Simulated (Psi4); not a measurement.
# C3H4O2 (methylglyoxal), step by step, part 2 of 2

Psi4 1.11.

### 3 The doublet cation: the energy at UPBE-D3(BJ)/def2-SVP (density fitting) (run 2)

Input file c3h4o2.dat:

```
memory 1600 MB

molecule molecule1 {
  1 2
  C     -0.025992    -0.975197    -0.654767
  C      0.477812    -0.039931     0.411279
  O      1.426631    -0.250302     1.149807
  C     -0.283205     1.293058     0.570645
  O     -1.244852     1.603627    -0.100423
  H     -1.094469    -1.214457    -0.474000
  H      0.580803    -1.897573    -0.674021
  H      0.003510    -0.470488    -1.642897
  H      0.155902     1.945038     1.384088
  units angstrom
  symmetry c1
}

set {
  basis def2-SVP
  reference uks
}

E = energy('pbe-d3bj')
```

The run is started by

```bash
$ psi4 -n 1 c3h4o2.dat c3h4o2.out
```

c3h4o2.out (excerpt; [...] marks lines left out):

```text
[...]
  Running in c1 symmetry.
[...]
  Nuclear repulsion =  158.756463258556579
[...]
  Multiplicity = 2
[...]
  Nalpha       = 19
  Nbeta        = 18
[...]
    Number of basis functions: 90
[...]
   @DF-UKS iter   1:  -266.10344476429646   -1.23368e-02   7.05001e-03 DIIS/ADIIS
[...]
   @DF-UKS iter  11:  -266.31062747981701   -5.49461e-08   8.66694e-07 DIIS
[...]
   @S^2 Observed:                7.526912143E-01
[...]
    Orbital Energies [Eh]
    ---------------------
    Alpha Occupied:
       1A    -19.100476     2A    -19.093572     3A    -10.282519
       4A    -10.282021     5A    -10.152156     6A     -1.271962
       7A     -1.258930     8A     -0.946102     9A     -0.874777
      10A     -0.751458    11A     -0.708537    12A     -0.696146
      13A     -0.682751    14A     -0.656035    15A     -0.634436
      16A     -0.590081    17A     -0.582867    18A     -0.567100
      19A     -0.509169
    Alpha Virtual:
      20A     -0.408992    21A     -0.282423    22A     -0.149171
      23A     -0.137163    24A     -0.102542    25A     -0.088212
[...]
  @DF-UKS Final Energy:  -266.31062747981701
   => Energetics <=
    Nuclear Repulsion Energy =            158.7564632585565789
    One-Electron Energy =                -667.1389768905673918
    Two-Electron Energy =                 276.1783055538850817
    DFT Exchange-Correlation Energy =     -34.1005747549577265
    Empirical Dispersion Energy =          -0.0058446467335076
    VV10 Nonlocal Energy =                  0.0000000000000000
    Total Energy =                       -266.3106274798170148
  UHF NO Occupations:
  HONO-2 :   17  A 1.9996574
  HONO-1 :   18  A 1.9995425
[...]
 Multipole Moments:
 ------------------------------------------------------------------------------------
     Multipole            Electronic (a.u.)      Nuclear  (a.u.)        Total (a.u.)
 ------------------------------------------------------------------------------------
 L = 1.  Multiply by 2.5417464519 to convert [e a0] to [Debye]
 Dipole X            :          0.4764432           -0.5699852           -0.0935420
 Dipole Y            :          2.6736069           -2.7464678           -0.0728608
 Dipole Z            :          2.1735620           -2.3209008           -0.1473388
 Magnitude           :                                                    0.1891230
[...]
```

Wall time 9.9 s (1 thread of Intel Xeon 6975P-C (Granite Rapids), shared host); peak memory 0.67 GiB.

### 4 The doublet cation: a structure relaxation at UPBE-D3(BJ)/def2-SVP (density fitting) (run 3)

Input file c3h4o2.py:

```python
import psi4

psi4.set_memory(1600000000)
psi4.set_num_threads(1)
psi4.core.set_output_file('c3h4o2.out', False)

mol = psi4.geometry("""
1 2
C
C 1 1.50499
O 2 1.22063 1 125.56894
C 2 1.54318 3 118.01628 1 179.93519
O 4 1.213075 2 123.70753 3 -179.4498
H 1 1.109759 2 109.93192 3 122.81388
H 1 1.104241 6 110.5989 2 122.08478
H 1 1.109956 7 110.46854 6 -116.5266
H 4 1.131186 5 123.91566 2 -179.88001
symmetry c1
""")

psi4.set_options(dict(basis='def2-SVP', reference='uks'))

result, w = psi4.optimize("pbe-d3(bj)", return_wfn=True)
print(f'pbe-d3(bj) energy: {result:.10f} Eh')
mol.save_xyz_file('final.xyz', False)
```

The run is started by

```bash
$ python c3h4o2.py
```

c3h4o2.out (excerpt; [...] marks lines left out):

```text
[...]
  Running in c1 symmetry.
[...]
  Nuclear repulsion =  158.756449282498465
[...]
  Multiplicity = 2
[...]
  Nalpha       = 19
  Nbeta        = 18
[...]
    Number of basis functions: 90
[...]
   @DF-UKS iter   1:  -266.10344477698010   -1.23375e-02   7.05001e-03 DIIS/ADIIS
[...]
   @DF-UKS iter   8:  -266.31935788455218   -7.21911e-12   9.43495e-09 DIIS
[...]
   @S^2 Observed:                7.522295611E-01
[...]
  @DF-UKS Final Energy:  -266.31935788455218
   => Energetics <=
    Nuclear Repulsion Energy =            157.2259005547770130
    One-Electron Energy =                -664.2201165652679720
    Two-Electron Energy =                 274.7897598637377428
    DFT Exchange-Correlation Energy =     -34.1091063702780275
    Empirical Dispersion Energy =          -0.0057953675209476
    VV10 Nonlocal Energy =                  0.0000000000000000
    Total Energy =                       -266.3193578845521756
  UHF NO Occupations:
  HONO-2 :   17  A 1.9998322
  HONO-1 :   18  A 1.9995198
[...]
  -Total Gradient:
     Atom            X                  Y                   Z
    ------   -----------------  -----------------  -----------------
       1        0.000050456025     0.000025364454    -0.000011111813
       2       -0.000019182846    -0.000064030638    -0.000009004555
       3       -0.000011432395    -0.000018412575     0.000002424021
       4        0.000042995411    -0.000057686063     0.000040168394
       5        0.000002511929     0.000017184853    -0.000003778969
       6       -0.000019300351    -0.000015793865     0.000015761315
       7       -0.000014139847    -0.000004771137    -0.000011440492
       8       -0.000007391019    -0.000008924942     0.000016769693
       9       -0.000013321992    -0.000011116163     0.000019196087
[...]
    Final optimized geometry and variables:
    Molecular point group: c1
    Full point group: C1
    Geometry (in Angstrom), charge = 1, multiplicity = 2:
    C
    C             1    1.485025
    O             2    1.184283      1  134.201318
    C             2    1.754342      3  113.065832      1  179.965123
    O             4    1.177107      2  118.243856      3 -178.312576
    H             1    1.111907      2  108.640801      3  122.774697
    H             1    1.106386      6  111.707623      2  120.445608
    H             1    1.112165      7  111.545486      6 -119.881641
    H             4    1.123977      5  130.007696      2 -179.814013
[...]
```

Standard output:

```text
Some dependencies such as QCElemental have not yet finished migration to pydantic v2. If issues are encountered please downgrade pydantic or upgrade QCElemental as appropriate
	Previous geometry is closer to target in internal coordinates, so using that one.

	Best geometry has RMS(Delta(q)) = 1.18e-04

	Energy has increased in a minimization.
	Energy ratio indicates iffy step.
	Intrafrag trust radius decreased to   0.25.
	Energy ratio indicates iffy step.
	Intrafrag trust radius decreased to   0.25.
	Previous geometry is closer to target in internal coordinates, so using that one.

	Best geometry has RMS(Delta(q)) = 7.39e-04

	Previous geometry is closer to target in internal coordinates, so using that one.

	Best geometry has RMS(Delta(q)) = 2.87e-07

Optimizer: Optimization complete!
pbe-d3(bj) energy: -266.3193578846 Eh
```

Wall time 89 s (1 thread of Intel Xeon 6975P-C (Granite Rapids), shared host); peak memory 0.73 GiB.

Step by step:

```tsv
step	energy from the first frame kept (eV)	largest force (eV/Å)
0	0.0000	2.9798
1	-0.1508	1.5667
2	-0.1992	0.6718
3	0.0422	2.2334
4	-0.1499	1.2996
5	-0.2309	0.3373
6	-0.2311	0.3899
7	-0.2360	0.1714
8	-0.2376	0.0121
9	-0.2376	0.0042
```

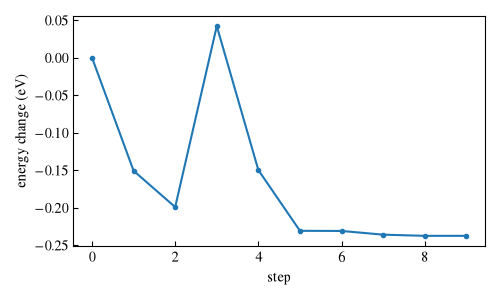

Energy along the run.

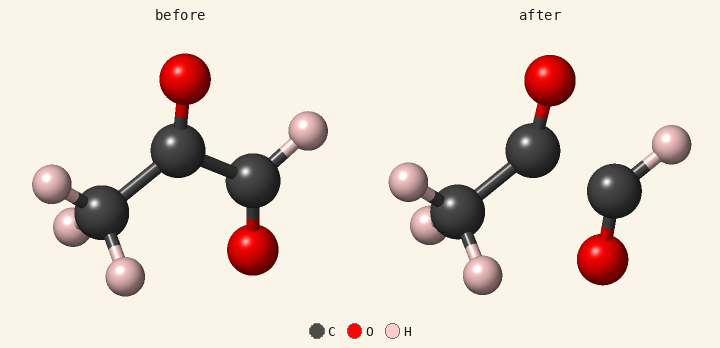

Before and after, at one scale.

After the run. Bond lengths: C1–C2 1.485 Å, C2–O3 1.184 Å, C2–C4 1.754 Å, C4–O5 1.177 Å, C1–H6 1.112 Å, C1–H7 1.106 Å, C1–H8 1.112 Å, C4–H9 1.124 Å. Some angles: C1–C2–O3 134.2°, C1–C2–C4 112.7°, O3–C2–C4 113.1°, C2–C4–O5 118.2°, C2–C1–H6 108.6°, C2–C1–H7 109.1°, C2–C1–H8 108.6°, C2–C4–H9 111.7°, O5–C4–H9 130.0°, H6–C1–H7 111.7°.

### 5 The energy at PBE-D3(BJ)/def2-SVP (density fitting) (run 4)

Input file calc.py:

```python
import psi4

psi4.set_memory('1600 MB')
psi4.set_num_threads(1)
psi4.set_output_file('output.dat', False)

mol = psi4.geometry("""
0 1
C      0.053851    -1.022928    -0.618120
C      0.550972    -0.100070     0.433784
O      1.435455    -0.144154     1.220087
C     -0.381597     1.382710     0.530712
O     -1.303156     1.509317    -0.190594
H     -1.016053    -1.248552    -0.416289
H      0.672588    -1.940127    -0.617956
H      0.099216    -0.499825    -1.598537
H      0.025033     2.080068     1.312804
""")

psi4.set_options({
    'basis': 'def2-SVP',
    'reference': 'rks',
})

e, wfn = psi4.energy("pbe-d3bj2b", return_wfn=True)
print(f'pbe-d3bj2b energy: {e:.10f} Eh')
```

The run is started by

```bash
$ python calc.py
```

output.dat (excerpt; [...] marks lines left out):

```text
[...]
  Running in c1 symmetry.
[...]
  Nuclear repulsion =  157.225866014504021
[...]
  Multiplicity = 1
[...]
  Nalpha       = 19
  Nbeta        = 19
[...]
    Number of basis functions: 90
[...]
   @DF-RKS iter   1:  -266.29418850228416   -2.35782e-01   9.42439e-03 DIIS/ADIIS
[...]
   @DF-RKS iter  10:  -266.63566411054666   -1.41843e-07   5.01381e-07 DIIS
[...]
    Orbital Energies [Eh]
    ---------------------
    Doubly Occupied:
       1A    -18.785243     2A    -18.773554     3A     -9.992754
       4A     -9.990046     5A     -9.922084     6A     -0.986296
       7A     -0.972928     8A     -0.689595     9A     -0.558816
      10A     -0.480934    11A     -0.436768    12A     -0.419325
      13A     -0.412807    14A     -0.392501    15A     -0.374537
      16A     -0.360971    17A     -0.342902    18A     -0.286201
      19A     -0.185358
[...]
  @DF-RKS Final Energy:  -266.63566411054666
   => Energetics <=
    Nuclear Repulsion Energy =            157.2258660145040210
    One-Electron Energy =                -674.3257517627351945
    Two-Electron Energy =                 284.9727675588920306
    DFT Exchange-Correlation Energy =     -34.5027505542640895
    Empirical Dispersion Energy =          -0.0057953669434442
    VV10 Nonlocal Energy =                  0.0000000000000000
    Total Energy =                       -266.6356641105466565
[...]
 Multipole Moments:
 ------------------------------------------------------------------------------------
     Multipole            Electronic (a.u.)      Nuclear  (a.u.)        Total (a.u.)
 ------------------------------------------------------------------------------------
 L = 1.  Multiply by 2.5417464519 to convert [e a0] to [Debye]
 Dipole X            :          0.3410824           -0.4436288           -0.1025464
 Dipole Y            :          2.4361875           -2.7191832           -0.2829957
 Dipole Z            :          1.9352617           -2.2395755           -0.3043139
 Magnitude           :                                                    0.4280295
[...]
```

On the terminal:

```text
pbe-d3bj2b energy: -266.6356641105 Eh
```

Run time: 7.5 s. Hardware: 1 thread of Intel Xeon 6975P-C (Granite Rapids), shared host; peak memory 0.67 GiB.

### 6 Summary of results

This closing draws on all 2 parts.

```
                                                               quantity          value
                    run 1, PBE-D3(BJ)/def2-SVP: total energy at the end  -266.65247 Eh
                              run 1, PBE-D3(BJ)/def2-SVP: dipole moment         1.03 D
                                run 1, PBE-D3(BJ)/def2-SVP: HOMO energy       -5.72 eV
                                run 1, PBE-D3(BJ)/def2-SVP: LUMO energy       -3.73 eV
                              run 1, PBE-D3(BJ)/def2-SVP: HOMO–LUMO gap        1.99 eV
                          run 1, PBE-D3(BJ)/def2-SVP: dispersion energy  -15.35 kJ/mol
                                    doublet cation, run 2: total energy  -266.31063 Eh
              doublet cation, run 2: HOMO energy (highest over α and β)      -13.86 eV
               doublet cation, run 2: LUMO energy (lowest over α and β)      -12.88 eV
                               doublet cation, run 2: dispersion energy  -15.35 kJ/mol
                                            doublet cation, run 2: ⟨S²⟩          0.753
                         doublet cation, run 3: total energy at the end  -266.31936 Eh
              doublet cation, run 3: HOMO energy (highest over α and β)      -13.12 eV
               doublet cation, run 3: LUMO energy (lowest over α and β)      -12.18 eV
                               doublet cation, run 3: dispersion energy  -15.22 kJ/mol
                                            doublet cation, run 3: ⟨S²⟩          0.752
                               run 4, PBE-D3(BJ)/def2-SVP: total energy  -266.63566 Eh
                              run 4, PBE-D3(BJ)/def2-SVP: dipole moment         1.09 D
                                run 4, PBE-D3(BJ)/def2-SVP: HOMO energy       -5.04 eV
                                run 4, PBE-D3(BJ)/def2-SVP: LUMO energy       -2.86 eV
                              run 4, PBE-D3(BJ)/def2-SVP: HOMO–LUMO gap        2.18 eV
                          run 4, PBE-D3(BJ)/def2-SVP: dispersion energy  -15.22 kJ/mol
adiabatic ionisation energy (to the doublet cation, no zero-point term)       9.065 eV
```

In words: The adiabatic ionisation energy (to the doublet cation, no zero-point term) is 9.06 eV (875 kJ/mol). The optimisation (run 1, PBE-D3(BJ)/def2-SVP) took 9 steps and changed the energy by -0.054 eV. The optimisation (doublet cation, run 3) took 10 steps and changed the energy by -0.238 eV.
